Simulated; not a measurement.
# Counting the atoms in a cell of PtGe

PtGe in the cubic space group Pm3̄m, with a = 3.141 Å. Cell and atoms were relaxed with PBEsol.

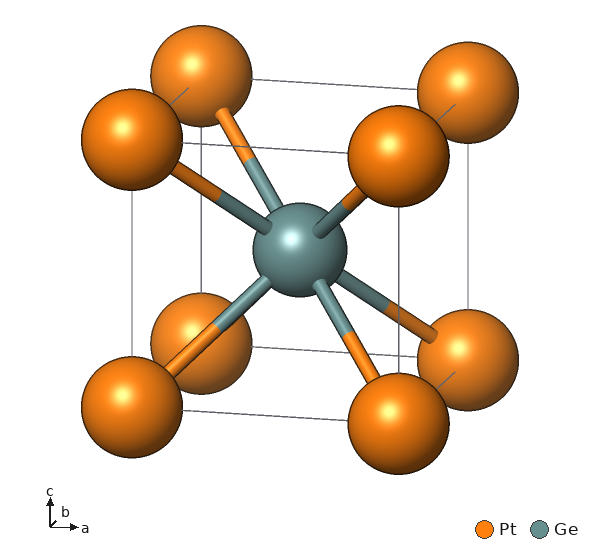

The picture shows more atoms than one cell owns: a corner is shared by eight cells, an edge by four and a face by two. That gives:

| element | place | drawn | share of each | atoms |
| --- | --- | --- | --- | --- |
| Pt | at a corner | 8 | 1/8 | 1 |
| Ge | inside | 1 | 1 | 1 |

So the cell holds 1 Pt and 1 Ge, which is one formula unit of PtGe.

Its volume is 30.99 Å³ and the atoms in it weigh 267.71 u, so the density is 267.71 × 1.6605 / 30.99 = 14.34 g/cm³.

The structure was constructed for the calculation and doesn't come from an experiment.

Cost of the run (cell relaxation, PBEsol, GePt, 2 atoms, k-mesh 14×14×14, cutoff 420 eV): 6.8 s of wall time on 2 threads of Intel Xeon Platinum 8488C (Sapphire Rapids), shared host.
